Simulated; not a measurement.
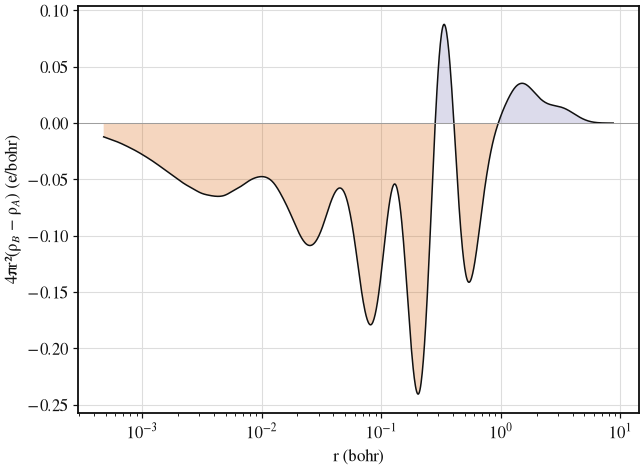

The dubnium ion Db²⁺ in [Rn] 5f14 6d2 7s1 (open shells shared over both j by 2j + 1) was computed by two methods: Slater X-alpha with alpha = 0.667; Slater X-alpha with alpha = 0.699. Both runs are Dirac and spherical. Computed with the in-house radial solver.

The plot shows the radial density of run B less that of run A; on the logarithmic r axis, areas aren't charges.

A is Slater X-alpha with alpha = 0.699 and B is Slater X-alpha with alpha = 0.667.

**How do the two densities differ?**

B holds 0.074 electrons more than A where the difference is positive (most at r = 0.34 bohr) and as many fewer where it is negative (most at r = 0.20 bohr), out of 103 electrons.

Time and hardware: two timed runs behind this took 0.15 s of wall time each, on one thread (processor not recorded).
